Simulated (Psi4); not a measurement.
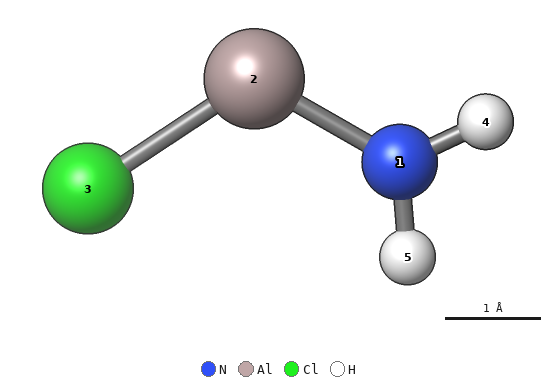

Figure 1. The structure as given in the input (ball-and-stick view, seen on its broad side; atoms are numbered from 1 in the order of the input). Sticks mark near contacts. Bond lengths as drawn: Al–Cl 2.12 Å, Al–N 1.76 Å and H–N 1.01 Å.

Run report: AlNH₂Cl, field calculation

- system: AlNH₂Cl, multiplicity 2
- method: X3LYP/6-311G, UKS, in an applied electric field, ddCOSMO solvent toluene (Psi4 1.11)

The geometry comes from this level: PBE0-D4/def2-TZVP.

## Input (alclh2n.inp)
```
memory 1600 mb

molecule m {
  0 2
  N     -0.549400     0.461700    -0.232000
  Al     0.402600    -0.291600     1.049100
  Cl     1.907000    -1.649700     0.440800
  H     -1.293600     1.123300    -0.083500
  H     -0.416600     0.282700    -1.215900
  units angstrom
  symmetry c1
  no_reorient
  no_com
}

set {
  reference uks
  scf_type pk
  perturb_h true
  perturb_with dipole
  perturb_dipole [0.0, 0.0, 0.02]
  ddx true
  ddx_model cosmo
  ddx_solvent toluene
  ddx_radii_set uff
}

e_tot, wfn = energy("x3lyp/6-311G", return_wfn=True)
```

Hardware: 1 thread of Intel Xeon (Sapphire Rapids), 16 GiB of memory available, shared host.

Command:
```bash
psi4 -n 1 alclh2n.inp alclh2n.out
```

## Output
```
Psi4 1.11 release

  PCM or DDX continuum solvation does not make use of molecular symmetry: further calculations in C1 point group.

   => Loading Basis Set <=

    Name: 6-311G
    Role: ORBITAL
    Keyword: BASIS

         ---------------------------------------------------------
                                   SCF
                              UKS Reference
                        1 Threads,   1525 MiB Core
         ---------------------------------------------------------

  ==> Geometry <==

    Molecular point group: c1
    Full point group: C1

    Geometry (in Angstrom), charge = 0, multiplicity = 2:

       Center              X                  Y                   Z               Mass
    ------------   -----------------  -----------------  -----------------  -----------------
         N           -0.549400000000     0.461700000000    -0.232000000000    14.003074004430
         AL           0.402600000000    -0.291600000000     1.049100000000    26.981538530000
         CL           1.907000000000    -1.649700000000     0.440800000000    34.968852682000
         H           -1.293600000000     1.123300000000    -0.083500000000     1.007825032230
         H           -0.416600000000     0.282700000000    -1.215900000000     1.007825032230

  Running in c1 symmetry.

  Rotational constants: A =      0.69567  B =      0.06638  C =      0.06060 [cm^-1]
  Rotational constants: A =  20855.58596  B =   1990.15011  C =   1816.78978 [MHz]
  Nuclear repulsion =  120.212350897461604

  Charge       = 0
  Multiplicity = 2
  Electrons    = 39
  Nalpha       = 20
  Nbeta        = 19

  ==> Algorithm <==

  SCF Algorithm Type is PK.
  DIIS enabled.
  MOM disabled.
  Fractional occupation disabled.
  Guess Type is SAD.
  Energy threshold   = 1.00e-06
  Density threshold  = 1.00e-06
  Integral threshold = 1.00e-12

  ==> Primary Basis <==

  Basis Set: 6-311G
    Blend: 6-311G
    Number of shells: 35
    Number of basis functions: 61
    Number of Cartesian functions: 61
    Spherical Harmonics?: true
    Max angular momentum: 1

  ==> DFT Potential <==

   => LibXC <=

    Version 7.1.2

   => Composite Functional: X3LYP <=

    X3LYP Hyb-GGA Exchange-Correlation Functional

    Deriv               =              1
    GGA                 =           TRUE
    Meta                =          FALSE

    Exchange Hybrid     =           TRUE
    MP2 Hybrid          =          FALSE

   => Exchange Functionals <=

    0.0730   Slater exchange
    0.5424         Becke 88

   => Exact (HF) Exchange <=

    0.2180               HF

   => Correlation Functionals <=

    0.1290   Vosko, Wilk & Nusair (VWN5_RPA)
    0.8710   Lee, Yang & Parr

   => LibXC Density Thresholds  <==

    XC_HYB_GGA_XC_X3LYP:  1.00E-15

   => Molecular Quadrature <=

    Radial Scheme          =       TREUTLER
    Pruning Scheme         =           NONE
    Nuclear Scheme         =       TREUTLER

    Blocking Scheme        =         OCTREE
    BS radius alpha        =              1
    Pruning alpha          =              1
    Radial Points          =             75
    Spherical Points       =            302
    Total Points           =         109139
    Total Blocks           =            886
    Max Points             =            256
    Max Functions          =             60
    Weights Tolerance      =       1.00E-15

  +----------------------------------------------------------------+
  |                                                                |
  |                        888      888 Y8b    d8Y                 |
  |                        888      888  Y8b  d8Y                  |
  |                        888      888   Y8888Y                   |
  |                    .d88888  .d88888    Y88Y                    |
  |                   d88  888 d88  888    d88b                    |
  |                   888  888 888  888   d8888b                   |
  |                   Y88b 888 Y88b 888  d8Y  Y8b                  |
  |                     Y88888   Y88888 d8Y    Y8b                 |
  |                                                                |
  |                              |
  |                         Version: 0.7.0                         |
  |                                                                |
  +----------------------------------------------------------------+
    enable_fmm              = True
    eta                     = 0.1
    fmm_local_lmax          = 6
    fmm_multipole_lmax      = 9
    incore                  = False
    jacobi_n_diis           = 20
    lmax                    = 9
    logfile                 =
    maxiter                 = 100
    n_lebedev               = 302
    n_proc                  = 1
    shift                   = -1.0
    solvent_kappa           = 0.0
    solvent_epsilon         = 2.3741
    solvent_epsilon_optical = 2.232
    tol                     = 1e-08

    DDX numerical integration setup:

    dft_block_scheme     = ATOMIC
    dft_nuclear_scheme   = BECKE
    dft_pruning_scheme   = ROBUST
    dft_radial_points    = 35
    dft_radial_scheme    = BECKE
    dft_spherical_points = 110

    Cavity sphere setup (in Angstrom):

    Charge       X            Y            Z          Radius
    ------   ----------   ----------   ----------   ----------
      7.00    -0.549400     0.461700    -0.232000     2.013000
     13.00     0.402600    -0.291600     1.049100     2.474450
     17.00     1.907000    -1.649700     0.440800     2.170850
      1.00    -1.293600     1.123300    -0.083500     1.587300
      1.00    -0.416600     0.282700    -1.215900     1.587300

    Cavity sphere setup (in Bohr):

    Charge       X            Y            Z          Radius
    ------   ----------   ----------   ----------   ----------
      7.00    -1.038216     0.872487    -0.438416     3.804019
     13.00     0.760804    -0.551044     1.982512     4.676033
     17.00     3.603708    -3.117481     0.832991     4.102312
      1.00    -2.444550     2.122729    -0.157792     2.999562
      1.00    -0.787260     0.534226    -2.297718     2.999562

  ==> Integral Setup <==

  Using in-core PK algorithm.
   Calculation information:
      Number of atoms:                   5
      Number of AO shells:              35
      Number of primitives:             71
      Number of atomic orbitals:        61
      Number of basis functions:        61

      Integral cutoff                 1.00e-12
      Number of threads:                 1

  Performing in-core PK
  Using 3577772 doubles for integral storage.
  We computed 153274 shell quartets total.
  Whereas there are 198765 unique shell quartets.

  ==> DiskJK: Disk-Based J/K Matrices <==

    J tasked:                  Yes
    K tasked:                  Yes
    wK tasked:                  No
    Memory [MiB]:             1010
    Schwarz Cutoff:          1E-12

  Cached 100.0% of DFT collocation blocks in 0.131 [GiB].

  Perturbing V by 0.020000 mu(z).
  Minimum eigenvalue in the overlap matrix is 2.5240012390E-02.
  Reciprocal condition number of the overlap matrix is 4.7505046542E-03.
    Using symmetric orthogonalization.

  ==> Pre-Iterations <==

  SCF Guess: Superposition of Atomic Densities via on-the-fly atomic UHF (no occupation information).

   -------------------------
    Irrep   Nso     Nmo
   -------------------------
     A         61      61
   -------------------------
    Total      61      61
   -------------------------

  ==> Iterations <==

                        Total Energy        Delta E     RMS |[F,P]|

   @UKS iter SAD:  -758.08124913628967   -7.58081e+02   0.00000e+00
   @UKS iter   1:  -758.20570456033897   -1.24455e-01   1.56217e-02 DIIS/ADIIS
   @UKS iter   2:  -756.94194141669516    1.26376e+00   2.45921e-02 DIIS/ADIIS
   @UKS iter   3:  -758.53710187754677   -1.59516e+00   4.14956e-03 DIIS/ADIIS
   @UKS iter   4:  -758.56791139705035   -3.08095e-02   2.03459e-03 DIIS/ADIIS
   @UKS iter   5:  -758.57495072460176   -7.03933e-03   5.06314e-04 DIIS/ADIIS
   @UKS iter   6:  -758.57536683232911   -4.16108e-04   1.32204e-04 DIIS/ADIIS
   @UKS iter   7:  -758.57539972176710   -3.28894e-05   2.54719e-05 DIIS
   @UKS iter   8:  -758.57540209216484   -2.37040e-06   7.13338e-06 DIIS
   @UKS iter   9:  -758.57540249051294   -3.98348e-07   2.22435e-06 DIIS
   @UKS iter  10:  -758.57540254905211   -5.85392e-08   5.89729e-07 DIIS
  Energy and wave function converged.

  ==> Post-Iterations <==

   Electrons on quadrature grid:
      Nalpha   =   20.0000019879 ; deviation = 1.988e-06
      Nbeta    =   19.0000020367 ; deviation = 2.037e-06
      Ntotal   =   39.0000040246 ; deviation = 4.025e-06

   @Spin Contamination Metric:   2.031974180E-03
   @S^2 Expected:                7.500000000E-01
   @S^2 Observed:                7.520319742E-01
   @S   Expected:                5.000000000E-01
   @S   Observed:                5.000000000E-01

    Orbital Energies [Eh]
    ---------------------

    Alpha Occupied:

       1A   -101.637301     2A    -56.148508     3A    -14.335253
       4A     -9.502910     5A     -7.258855     6A     -7.252317
       7A     -7.252044     8A     -4.221682     9A     -2.771039
      10A     -2.769616    11A     -2.766998    12A     -0.860372
      13A     -0.848727    14A     -0.503361    15A     -0.480478
      16A     -0.412213    17A     -0.362534    18A     -0.362144
      19A     -0.285846    20A     -0.272836

    Alpha Virtual:

      21A     -0.071819    22A     -0.040508    23A     -0.025730
      24A      0.037490    25A      0.053559    26A      0.091248
      27A      0.116663    28A      0.162924    29A      0.182308
      30A      0.261849    31A      0.296009    32A      0.298870
      33A      0.422601    34A      0.439236    35A      0.587145
      36A      0.600884    37A      0.601634    38A      0.624724
      39A      0.747663    40A      0.749969    41A      0.823602
      42A      0.999978    43A      2.109153    44A      2.112847
      45A      2.128588    46A      2.216541    47A      2.301383
      48A      3.668269    49A      3.859753    50A      3.963590
      51A      4.030509    52A      7.821639    53A      7.852597
      54A      7.924402    55A      9.517829    56A     25.435994
      57A     25.465011    58A     25.591297    59A     35.287217
      60A    119.995698    61A    215.539765

    Beta Occupied:

       1A   -101.636190     2A    -56.145731     3A    -14.333577
       4A     -9.501829     5A     -7.256133     6A     -7.251413
       7A     -7.250880     8A     -4.217964     9A     -2.767123
      10A     -2.767084    11A     -2.762442    12A     -0.855887
      13A     -0.843069    14A     -0.501205    15A     -0.466663
      16A     -0.400166    17A     -0.359440    18A     -0.354680
      19A     -0.285503

    Beta Virtual:

      20A     -0.177115    21A     -0.056231    22A     -0.033123
      23A     -0.015033    24A      0.048672    25A      0.059835
      26A      0.104766    27A      0.121250    28A      0.169987
      29A      0.188694    30A      0.263526    31A      0.297004
      32A      0.304161    33A      0.424538    34A      0.443146
      35A      0.598456    36A      0.608240    37A      0.614538
      38A      0.626537    39A      0.752288    40A      0.753739
      41A      0.829096    42A      1.003109    43A      2.110461
      44A      2.118500    45A      2.131376    46A      2.218564
      47A      2.303674    48A      3.667906    49A      3.865626
      50A      3.966072    51A      4.037379    52A      7.825011
      53A      7.859932    54A      7.927735    55A      9.519878
      56A     25.436851    57A     25.467972    58A     25.593242
      59A     35.289054    60A    119.998849    61A    215.540769

    Final Occupation by Irrep:
              A
    DOCC [    19 ]
    SOCC [     1 ]
    NA   [    20 ]
    NB   [    19 ]

  @UKS Final Energy:  -758.57540254905211

   => Energetics <=

    Nuclear Repulsion Energy =            120.2123508974616044
    One-Electron Energy =               -1286.7351412552316106
    Two-Electron Energy =                 450.9131822213959708
    DFT Exchange-Correlation Energy =     -42.9608731557842205
    Empirical Dispersion Energy =           0.0000000000000000
    VV10 Nonlocal Energy =                  0.0000000000000000
    DD Solvation Energy =                 -0.0049212568938005
    Total Energy =                       -758.5754025490520007

  UHF NO Occupations:
  HONO-2 :   18  A 1.9996390
  HONO-1 :   19  A 1.9994123
  HONO-0 :   20  A 1.0000000
  LUNO+0 :   21  A 0.0005877
  LUNO+1 :   22  A 0.0003610
  LUNO+2 :   23  A 0.0000501
  LUNO+3 :   24  A 0.0000061

Computation Completed

Properties will be evaluated at   0.000000,   0.000000,   0.000000 [a0]

Properties computed using the SCF density matrix

 Multipole Moments:

 ------------------------------------------------------------------------------------
     Multipole            Electronic (a.u.)      Nuclear  (a.u.)        Total (a.u.)
 ------------------------------------------------------------------------------------

 L = 1.  Multiply by 2.5417464519 to convert [e a0] to [Debye]
 Dipole X            :        -61.7912946           60.6541615           -1.1371331
 Dipole Y            :         52.3902873          -51.3963932            0.9938941
 Dipole Z            :        -35.2867931           34.4090782           -0.8777150
 Magnitude           :                                                    1.7467916

 ------------------------------------------------------------------------------------

	total time  =          6 seconds =       0.10 minutes

    Psi4 run time: 0:00:06.36
```

## Summary

| quantity | value |
| --- | --- |
| outcome | converged |
| total energy | −758.575403 hartree |
| solvation energy | −0.004921 hartree |
| basis functions | 61 |
| ⟨S²⟩ | 0.752 |
| dipole moment | 4.44 D |
| wall time | 7.5 s |
| peak memory | 0.38 GiB |
